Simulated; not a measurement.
# C2H6Zn: the cost of one run

Method: PBE0-D4/def2-TZVP structures, single points in def2-TZVPP, no counterpoise correction; program: unnamed code, Gaussian basis.

Levels: SPW92, PBE-D4, BLYP-D4, r2SCAN-D4, B97M-V, PBE0-D4, B3LYP-D4, r2SCAN0-D4, BHLYP-D4, CAM-B3LYP-D4, wB97X-V, wB97M-V, B2PLYP, PBE-QIDH, RPA on PBE, Hartree-Fock, MP2, CCSD, CCSD(T).

Correlated methods freeze the cores. The 3s and 3p shells of Cu and Zn are frozen; filled d shells are correlated. B3LYP uses VWN-RPA correlation. B2PLYP carries no dispersion term here.

55 further runs of the same task are left out: 55 set aside as unsound or not needed. Runs told in other sessions of the task aren't counted.

## Step 1: Starting geometry

The complex: 19 atoms, charge 0, spin multiplicity 1.

Atoms are counted from 1 here; the program's logs count them from 0.

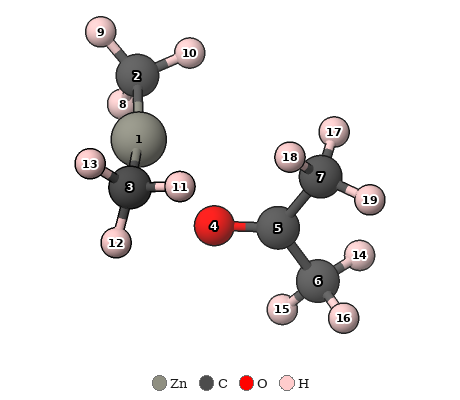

As it starts; zinc grey, carbon dark grey, oxygen red, hydrogen pink; atoms are numbered from 1 in the order of the file.

Coordinates:

```xyz
19

Zn   -1.2327   -0.9684   -1.1298
C    -0.9233   -2.6819   -0.2353
C    -1.5960    0.5167   -2.3538
O    -0.5601    0.3797    0.7606
C     0.5536    0.7791    1.0226
C     0.8359    1.5021    2.3040
C     1.7103    0.5547    0.0927
H    -1.4429   -2.7080    0.7271
H    -1.2639   -3.5368   -0.8247
H     0.1431   -2.8274   -0.0325
H    -0.6723    1.0255   -2.6489
H    -2.2331    1.2607   -1.8664
H    -2.0965    0.1942   -3.2703
H     1.7089    1.0711    2.8016
H    -0.0312    1.4679    2.9604
H     1.0844    2.5442    2.0792
H     2.2111   -0.3723    0.3916
H     1.3599    0.4400   -0.9326
H     2.4449    1.3589    0.1544
```

Its parts: C2H6Zn holds atoms 1, 2, 3, 8, 9, 10, 11, 12, 13; C3H6O holds atoms 4, 5, 6, 7, 14, 15, 16, 17, 18, 19. Each part counts its atoms afresh in its own runs.

## Step 2: Relaxing C2H6Zn alone

relax-a/in.yaml

```yaml
crystal:
  periodic: [false, false, false]
  atoms:
    - {symbol: Zn, position_ang: [-1.232724, -0.968380, -1.129753]}
    - {symbol: C, position_ang: [-0.923349, -2.681915, -0.235261]}
    - {symbol: C, position_ang: [-1.596015, 0.516686, -2.353798]}
    - {symbol: H, position_ang: [-1.442867, -2.708041, 0.727093]}
    - {symbol: H, position_ang: [-1.263857, -3.536753, -0.824741]}
    - {symbol: H, position_ang: [0.143057, -2.827397, -0.032525]}
    - {symbol: H, position_ang: [-0.672252, 1.025494, -2.648949]}
    - {symbol: H, position_ang: [-2.233059, 1.260651, -1.866429]}
    - {symbol: H, position_ang: [-2.096505, 0.194221, -3.270274]}
basis:
  gaussian: {orbitals: def2-TZVP}
hamiltonian: {xc: pbe0, dispersion: d4}
relax: {f_tol: 0.005, max_steps: 200}
```

Started as:

```bash
$ dft run in.yaml --threads 5 --pin off --events-out ev --progress --plain --max-ram 66560MiB --backend cpu
```

Q: Estimate wall time and peak memory on 5 threads of AMD EPYC 7R13, shared host.

About 15 s, with a peak of 0.97 GiB.
